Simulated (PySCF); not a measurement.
# C2H3O (SMILES [CH2]C=O) at UTPSSh/ccECP-cc-pVDZ (core potential)

Aim: the vertical doublet–quartet gap of C2H3O at UTPSSh/ccECP-cc-pVDZ (core potential), from 2 runs. The job is set up through a Python script.

Program for the calculation: PySCF 2.14.0.

### Step 1. The system as given

The species is C2H3O (6 atoms), meant as a doublet with charge 0. SMILES: `[CH2]C=O`. The coordinates come from a PBE0-D4/def2-TZVP relaxation.

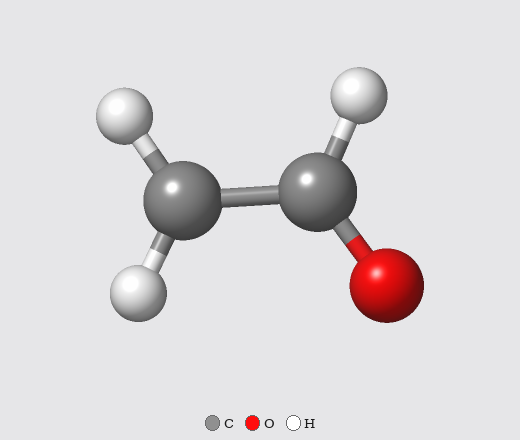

The structure, seen from a chosen angle (carbon grey, oxygen red, hydrogen white).

### Step 2. The energy at UTPSSh/ccECP-cc-pVDZ (core potential)

Input file job.py:

```python
from pyscf import gto, dft

mol = gto.M(
    atom='''
C     -0.483100     0.229300    -0.482100
C      0.492600    -0.230000     0.442100
O      0.261700    -1.089200     1.286000
H     -1.481200    -0.191000    -0.450100
H     -0.245800     0.990500    -1.215600
H      1.497900     0.226500     0.373600
''',
    spin=1,
    verbose=4,
    basis='ccecp-cc-pvdz',
    ecp={'C': 'ccecp', 'O': 'ccecp', 'H': 'ccecp'},
    max_memory=1860,
)

ks = dft.UKS(mol, xc='tpssh')
ks.conv_tol = 1e-10
ks.grids.level = 4
ks.kernel()
if not ks.converged:
    ks = ks.newton().run(ks.mo_coeff, ks.mo_occ)

e_tot = ks.e_tot
print('E(%s) = %.9f' % ('TPSSH', e_tot))
```

Launch:

```bash
$ OMP_NUM_THREADS=1 python job.py
```

The log of the run:

```text
PySCF version 2.14.0

[INPUT] num. atoms = 6
[INPUT] num. electrons = 17
[INPUT] charge = 0
[INPUT] spin (= nelec alpha-beta = 2S) = 1
[INPUT] symmetry False subgroup None
[INPUT] Mole.unit = angstrom
[INPUT] Symbol           X                Y                Z      unit          X                Y                Z       unit  Magmom
[INPUT]  1 C     -0.483100000000   0.229300000000  -0.482100000000 AA   -0.912926690777   0.433314200363  -0.911036964653 Bohr   0.0
[INPUT]  2 C      0.492600000000  -0.230000000000   0.442100000000 AA    0.930879088961  -0.434637008650   0.835447919670 Bohr   0.0
[INPUT]  3 O      0.261700000000  -1.089200000000   1.286000000000 AA    0.494541326799  -2.058289694876   2.430187796191 Bohr   0.0
[INPUT]  4 H     -1.481200000000  -0.191000000000  -0.450100000000 AA   -2.799062335706  -0.360937689792  -0.850565728667 Bohr   0.0
[INPUT]  5 H     -0.245800000000   0.990500000000  -1.215600000000 AA   -0.464494681418   1.871773726382  -2.297151077021 Bohr   0.0
[INPUT]  6 H      1.497900000000   0.226500000000   0.373600000000 AA    2.830620761986   0.428022967214   0.706001680138 Bohr   0.0

nuclear repulsion = 34.9326564688776
number of shells = 24
number of NR pGTOs = 171
number of NR cGTOs = 54
basis = ccecp-cc-pvdz
ecp = {'C': 'ccecp', 'O': 'ccecp', 'H': 'ccecp'}

[... 33 lines left out ...]
WARN: HOMO -0.302256760360054 >= LUMO -0.302256760360053
[... 58 lines left out ...]
converged SCF energy = -29.1170363387846  <S^2> = 0.77037152  2S+1 = 2.0202688
E(TPSSH) = -29.117036339
```

It took 17 s on 1 thread of Intel Xeon Platinum 8488C (Sapphire Rapids), shared host; peak memory 0.35 GiB.

### Step 3. The quartet

Input file input.py:

```python
from pyscf import gto, dft

mol = gto.M(
    atom='''
C     -0.912927     0.433314    -0.911037
C      0.930879    -0.434637     0.835448
O      0.494541    -2.058290     2.430188
H     -2.799062    -0.360938    -0.850566
H     -0.464495     1.871774    -2.297151
H      2.830621     0.428023     0.706002
''',
    basis='ccecp-cc-pvdz',
    spin=3,
    ecp={'C': 'ccecp', 'O': 'ccecp', 'H': 'ccecp'},
    verbose=4,
    max_memory=1860,
    unit='bohr',
)

mf = dft.UKS(mol, xc='tpssh')
mf.grids.level = 4
mf.conv_tol = 1e-10
mf.kernel()
if not mf.converged:
    mf = mf.newton().run(mf.mo_coeff, mf.mo_occ)

energy = mf.e_tot
print('E = %.10f Eh' % energy)
```

Launch:

```bash
$ OMP_NUM_THREADS=1 python input.py
```

The log of the run:

```text
PySCF version 2.14.0

[INPUT] num. atoms = 6
[INPUT] num. electrons = 17
[INPUT] charge = 0
[INPUT] spin (= nelec alpha-beta = 2S) = 3
[INPUT] symmetry False subgroup None
[INPUT] Mole.unit = bohr
[INPUT] Symbol           X                Y                Z      unit          X                Y                Z       unit  Magmom
[INPUT]  1 C     -0.483100163634   0.229299893973  -0.482100018705 AA   -0.912927000000   0.433314000000  -0.911037000000 Bohr   0.0
[INPUT]  2 C      0.492599952924  -0.229999995423   0.442100042509 AA    0.930879000000  -0.434637000000   0.835448000000 Bohr   0.0
[INPUT]  3 O      0.261699827066  -1.089200161465   1.286000107851 AA    0.494541000000  -2.058290000000   2.430188000000 Bohr   0.0
[INPUT]  4 H     -1.481199822352  -0.191000164155  -0.450100143583 AA   -2.799062000000  -0.360938000000  -0.850566000000 Bohr   0.0
[INPUT]  5 H     -0.245800168586   0.990500144793  -1.215599959242 AA   -0.464495000000   1.871774000000  -2.297151000000 Bohr   0.0
[INPUT]  6 H      1.497900125952   0.226500017350   0.373600169264 AA    2.830621000000   0.428023000000   0.706002000000 Bohr   0.0

nuclear repulsion = 34.9326538689014
number of shells = 24
number of NR pGTOs = 171
number of NR cGTOs = 54
basis = ccecp-cc-pvdz
ecp = {'C': 'ccecp', 'O': 'ccecp', 'H': 'ccecp'}

[... 33 lines left out ...]
[... the frontier-level lines of each cycle are left out ...]
[... 5 lines left out ...]
[... 5 lines left out ...]
[... 5 lines left out ...]
[... 5 lines left out ...]
[... 5 lines left out ...]
[... 5 lines left out ...]
[... 5 lines left out ...]

cycle= 8 E= -28.9444059362605  delta_E= -3.13e-07  |g|= 0.000167  |ddm|= 0.002


cycle= 9 E= -28.9444059610585  delta_E= -2.48e-08  |g|= 6.9e-05  |ddm|= 0.000653


cycle= 10 E= -28.9444059637363  delta_E= -2.68e-09  |g|= 1.9e-05  |ddm|= 0.000157


cycle= 11 E= -28.9444059640296  delta_E= -2.93e-10  |g|= 3.05e-06  |ddm|= 6.24e-05


cycle= 12 E= -28.9444059640379  delta_E= -8.3e-12  |g|= 1.63e-06  |ddm|= 1.11e-05


Extra cycle  E= -28.9444059640369  delta_E= 1.06e-12  |g|= 2.38e-06  |ddm|= 5.44e-06
converged SCF energy = -28.9444059640369  <S^2> = 3.7606168  2S+1 = 4.0053049
E = -28.9444059640 Eh
```

Run time: 16 s. Hardware: 1 thread of Intel Xeon Platinum 8488C (Sapphire Rapids), shared host; peak memory 0.35 GiB.

### Step 4. What came out

Level: UTPSSh/ccECP-cc-pVDZ (core potential).

| quantity | value |
| --- | --- |
| doublet: total energy | -29.11704 Eh |
| doublet: dipole moment | 2.87 D |
| doublet: HOMO energy (highest over α and β) | -6.61 eV |
| doublet: LUMO energy (lowest over α and β) | -3.90 eV |
| doublet: ⟨S²⟩ | 0.770 |
| quartet: total energy | -28.94441 Eh |
| quartet: dipole moment | 1.36 D |
| quartet: HOMO energy (highest over α and β) | -1.97 eV |
| quartet: ⟨S²⟩ | 3.761 |
| vertical energy of the quartet above the doublet | 4.698 eV |

At this shape the quartet lies 4.70 eV (453 kJ/mol) above the doublet.
